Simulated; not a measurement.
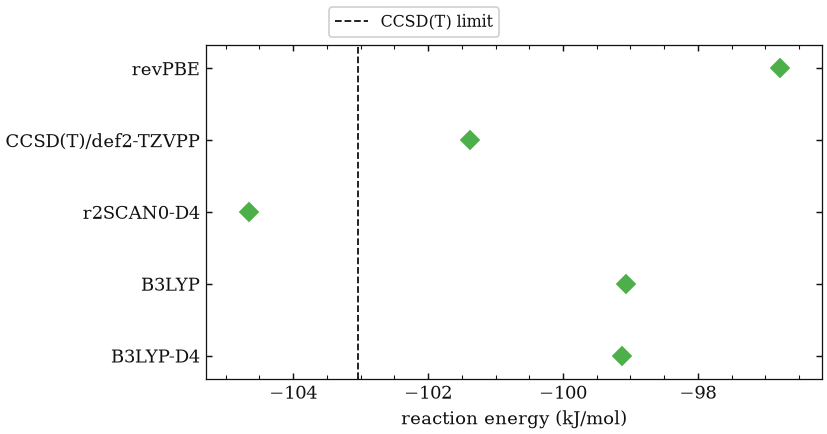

Electronic reaction energy of C₂H₇AlO (C[CH2][AlH][OH]) + CH₆BClGe (B[CH2][GeH2][Cl]) → C₂H₆AlClO (C[CH2][Al]([OH])[Cl]) + CH₇BGe (B[CH2][GeH3]) (SMILES in brackets) at several levels (functionals in def2-TZVPP unless a basis is named), isolated molecules at PBE0-D4 triple-zeta geometries, minima by their frequencies, no zero-point or thermal terms. The line is frozen-core CCSD(T) at the basis limit (MP2 extrapolated from triple and quadruple zeta, plus CCSD(T) less MP2 in a smaller set). No dispersion term is added to revPBE and B3LYP. The distance of CCSD(T)/def2-TZVPP to the limit includes basis error.

Question: What range do the values span, the line included?

Answer: From −104.7 kJ/mol (r2SCAN0-D4) to −96.8 kJ/mol (revPBE).

Question: Which level comes closest to the line (CCSD(T) limit), and which misses most?

Answer: Closest r2SCAN0-D4 (−104.7 kJ/mol) and CCSD(T)/def2-TZVPP (−101.4 kJ/mol), against −103.0 kJ/mol; farthest revPBE (−96.8 kJ/mol).

Caveats: no scalar relativity up to krypton; outer-core shells are correlated without core-valence functions, which makes the correlated values less sure; one conformer of each flexible molecule.
